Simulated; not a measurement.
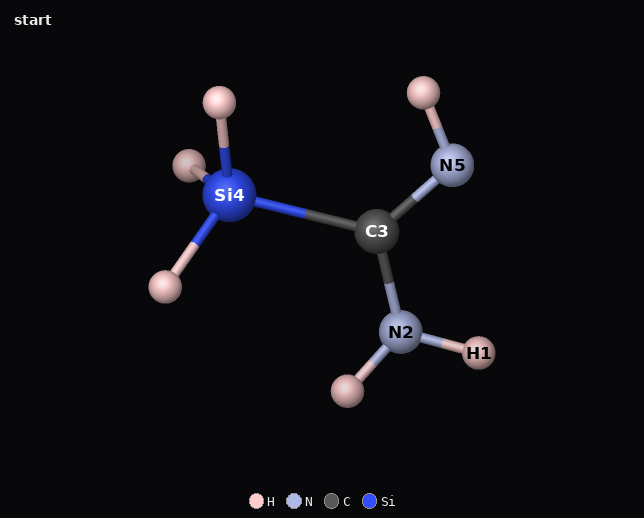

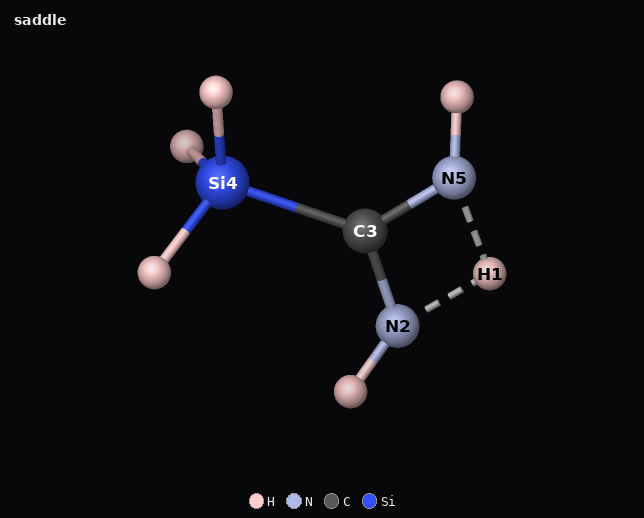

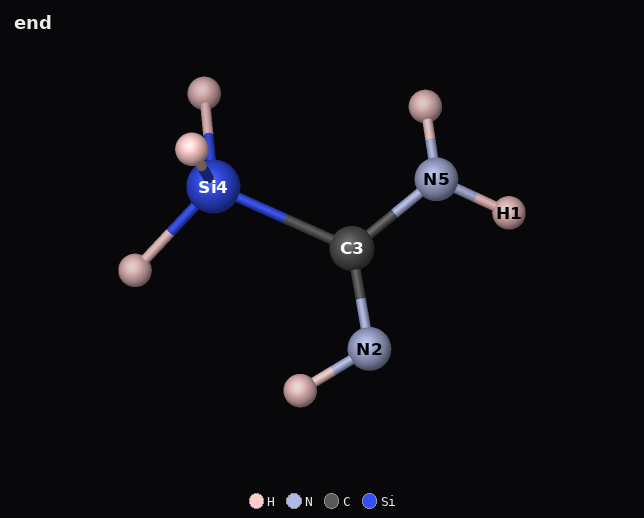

A saddle point and the two end points reached downhill from it. Broken sticks mark bonds that form or break. The species is neutral and a spin singlet. Geometries: PBE0-D4/def2-TZVP; all other levels are single points on them, and energies count from the start as drawn. Program: an electronic-structure code. In CBS estimates cores are frozen, and CCSD(T) − MP2 is taken in the smaller basis.

### Which bonds form and which break from start to end?

Formed: H1–N5; broken: H1–N2. At the saddle point H1···N5 is 1.34 Å, H1···N2 is 1.35 Å.

Give the electronic barrier and the reaction energy from start to end in kJ/mol (no zero-point energy) with CCSD(T)/CBS (MP2 limit from def2-TZVPP and def2-QZVPP plus CCSD(T) − MP2); BLYP-D4/def2-TZVPP.

| level | barrier | reaction energy |
| --- | --- | --- |
| CCSD(T)/CBS (MP2 limit from def2-TZVPP and def2-QZVPP plus CCSD(T) − MP2) | 186.8 | 0.0 |
| BLYP-D4/def2-TZVPP | 174.3 | 0.0 |

Run times: 3 of the runs behind this (BLYP-D4/def2-TZVPP; inputs of 10 atoms) needed 1.4 to 1.6 s of wall time each, on 4 threads of Arm Neoverse V1. Launch command: `dft run in.yaml --threads 4 --pin off --events-out ev --progress --plain --max-ram 9574MiB`. The hosts were shared with other jobs. The program was a development build.
